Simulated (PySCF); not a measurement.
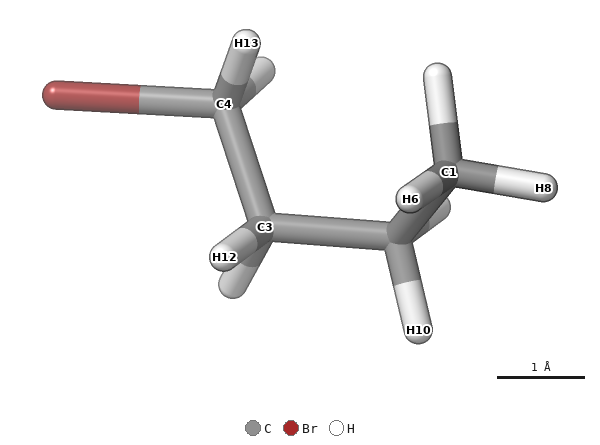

*The structure (stick view, seen at a tilt; atoms are numbered from 1 in the order of the input).*

Bond lengths as drawn: Br–C 1.95 Å, C–C 1.51 to 1.53 Å and C–H 1.10 Å.

# Run report: C₄H₉Br, NMR shielding calculation

The run: NMR shielding calculation of C₄H₉Br. Method and program: GIAO PBE0/pcSseg-1 NMR shielding, non-relativistic, gas phase (PySCF 2.14.0).

The geometry comes from this level: PBE0-D3(BJ)/def2-SVP. Figures and captions count atoms from 1; the log counts them from 0 in places.

## Input
```
{"job": {"xc": "PBE0", "basis": "pcSseg-1", "kind": "nmr", "pop": false}, "charge": 0, "multiplicity": 1}
C     -1.650467     0.216651     0.376128
C     -0.653626    -0.814551    -0.132639
C      0.634994    -0.226012    -0.706294
C      1.468685     0.492138     0.333794
Br     3.132204     1.173539    -0.410989
H     -1.907762     0.943443    -0.411602
H     -1.260320     0.785197     1.234859
H     -2.585518    -0.261935     0.703842
H     -0.402690    -1.522676     0.677086
H     -1.129122    -1.421306    -0.921161
H      1.241776    -1.029956    -1.152926
H      0.395977     0.474089    -1.524686
H      0.957092     1.366432     0.755247
H      1.758099    -0.175527     1.157171
```

The first line tells a small driver script what to run in PySCF; the rest is the geometry in Å.

Hardware: 1 CPU thread, shared host.

Launched with:
```bash
OMP_NUM_THREADS=1 python <driver script> task.json out
```

## The program's output
```
coarse grid: 50304 points
cycle   1  E = -2731.1816552005  dE = -9.832e-01  |g| = 7.305e-01  |ddm| = 3.155e+00
cycle   2  E = -2731.1834963429  dE = -1.841e-03  |g| = 4.501e-01  |ddm| = 5.428e-01
cycle   3  E = -2731.2108490900  dE = -2.735e-02  |g| = 1.380e-01  |ddm| = 3.835e-01
cycle   4  E = -2731.2153840069  dE = -4.535e-03  |g| = 2.247e-02  |ddm| = 1.361e-01
cycle   5  E = -2731.2154865843  dE = -1.026e-04  |g| = 6.562e-03  |ddm| = 2.421e-02
cycle   6  E = -2731.2154974469  dE = -1.086e-05  |g| = 1.303e-03  |ddm| = 6.101e-03
cycle   7  E = -2731.2154977470  dE = -3.002e-07  |g| = 4.838e-04  |ddm| = 1.451e-03
final grid: 106256 points
cycle   8  E = -2731.2154738204  dE = -1.404e-08  |g| = 6.438e-04  |ddm| = 1.735e-03
cycle   9  E = -2731.2154737428  dE =  7.765e-08  |g| = 8.724e-04  |ddm| = 1.269e-03
cycle  10  E = -2731.2154739084  dE = -1.656e-07  |g| = 6.614e-05  |ddm| = 7.318e-04
cycle  11  E = -2731.2154739094  dE = -1.062e-09  |g| = 6.906e-06  |ddm| = 5.542e-05
cycle  12  E = -2731.2154739094  dE = -1.091e-11  |g| = 3.311e-06  |ddm| = 1.301e-05
```

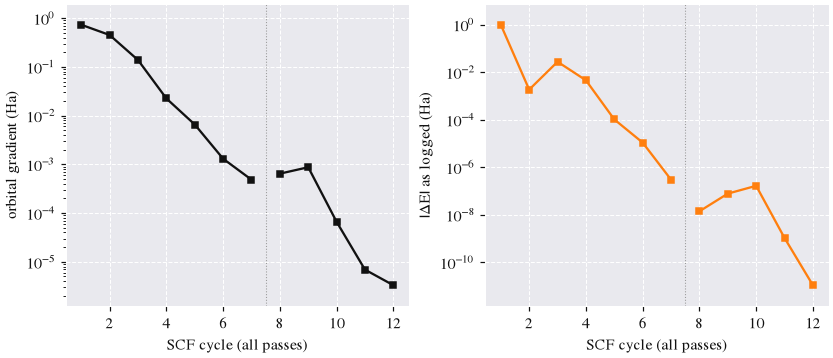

*Convergence of the self-consistent field: orbital gradient and size of the energy change against the SCF cycle. The dotted line marks the change from a coarse to the final integration grid.*

The first 7 cycles use a coarse grid, the final grid takes over at cycle 8, and the field converges after 12 cycles in all.

```
converged SCF energy = -2731.2154739094

GIAO shielding tensors (ppm)
atom      isotropic    diamagn.    paramagn.     s11        s22        s33       span
  0 C      170.445     247.230     -76.785    156.308    170.348    184.679     28.371
  1 C      159.872     246.244     -86.372    152.903    155.866    170.847     17.944
  2 C      146.242     247.112    -100.870    127.258    140.177    171.292     44.034
  3 C      142.795     245.112    -102.317    109.810    145.872    172.701     62.891
  4 Br    2326.231    3120.827    -794.596   1849.159   2091.716   3037.819   1188.660
  5 H       30.565      29.581       0.984     26.601     28.604     36.489      9.888
  6 H       30.301      30.222       0.079     25.330     30.332     35.242      9.911
  7 H       30.160      28.286       1.874     25.599     27.237     37.643     12.044
  8 H       30.093      30.635      -0.542     25.571     29.250     35.457      9.887
  9 H       29.718      29.904      -0.186     24.203     28.517     36.435     12.232
 10 H       29.451      30.027      -0.576     23.749     30.981     33.624      9.875
 11 H       29.737      30.472      -0.735     25.001     30.912     33.297      8.296
 12 H       27.879      29.257      -1.378     19.950     28.465     35.221     15.271
 13 H       28.318      28.883      -0.565     21.057     29.050     34.848     13.791
```

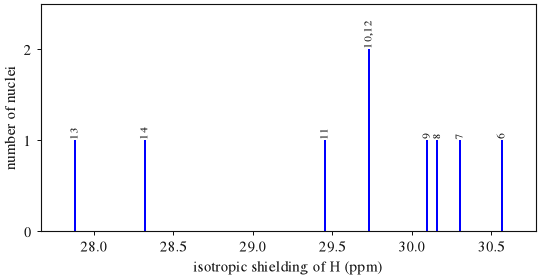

*Isotropic shieldings of the hydrogen nuclei in this fixed geometry, labelled by atom number; shielding grows to the right, so chemical shift grows to the left.*

The least shielded is H13 (27.9 ppm), the most shielded H6 (30.6 ppm).

## Key numbers

- outcome: converged
- total energy: −2731.215474 hartree
- HOMO: −7.76 eV
- LUMO: 0.17 eV
- dipole moment: 2.27 D
- isotropic shielding, C: 142.8 to 170.4 ppm
- isotropic shielding, Br: 2326.2 ppm
- isotropic shielding, H: 27.9 to 30.6 ppm
- wall time: 8.3 s
- peak memory: 0.92 GiB

## Notes

Spin–orbit coupling is left out, which matters for the heavy atoms.

Hardware: one thread of AMD EPYC 9R45. The machine was shared with other jobs.
